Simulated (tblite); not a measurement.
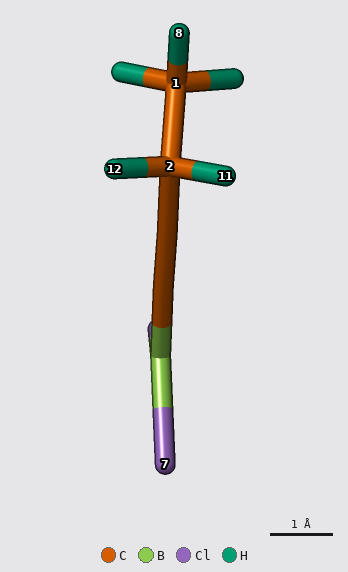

C4H5BCl2, before the relaxation. A stick model, seen from a free direction.

The calculation used GFN2-xTB geometry optimisation, gas phase (tblite).

```xyz
12

C    -1.8552    0.8067    0.4594
C    -1.2436   -0.4657   -0.0901
C     0.2307   -0.4271    0.0521
C     1.4208   -0.3771    0.1466
B     2.9464   -0.3352    0.2987
Cl    3.7551    1.1778    0.9588
Cl    3.9562   -1.8243   -0.0968
H    -2.9617    0.7610    0.3587
H    -1.4898    1.6872   -0.1069
H    -1.6203    0.9354    1.5406
H    -1.6287   -1.3446    0.4852
H    -1.5086   -0.5948   -1.1499
```

**Where does the relaxation end?**

Over 26 geometry steps the energy falls by 0.338 eV. The largest move after the best rigid fit is that of Cl7, 0.13 Å. By element the largest moves are Cl 0.13 Å, H 0.05 Å, B 0.04 Å, C 0.03 Å. Among the contacts that change: B5–Cl6 1.838 → 1.726 Å, C2–C3 1.482 → 1.442 Å, C4–B5 1.534 → 1.500 Å, C1–H10 1.114 → 1.087 Å. The run took 0.38 s on 1 thread of Intel(R) Xeon(R) Processor @ 2.70GHz, with other jobs on the host.

The structure at the end:

```xyz
12

C    -1.8527    0.8125    0.4610
C    -1.2115   -0.4667   -0.0784
C     0.2249   -0.4363    0.0497
C     1.4269   -0.3876    0.1728
B     2.9188   -0.3420    0.3207
Cl    3.6978    1.0843    0.9019
Cl    3.8808   -1.7161   -0.0872
H    -2.9338    0.7617    0.3564
H    -1.4897    1.6793   -0.0854
H    -1.6097    0.9434    1.5125
H    -1.5886   -1.3363    0.4676
H    -1.4621   -0.5968   -1.1354
```

After the run, drawn alike:

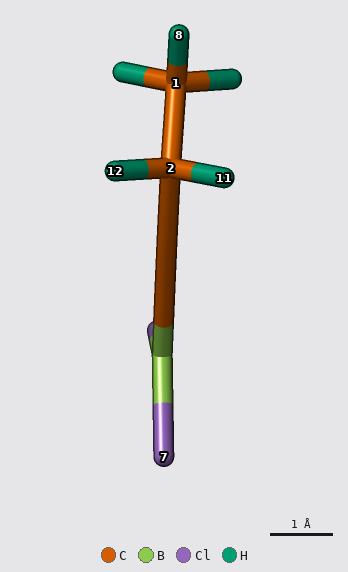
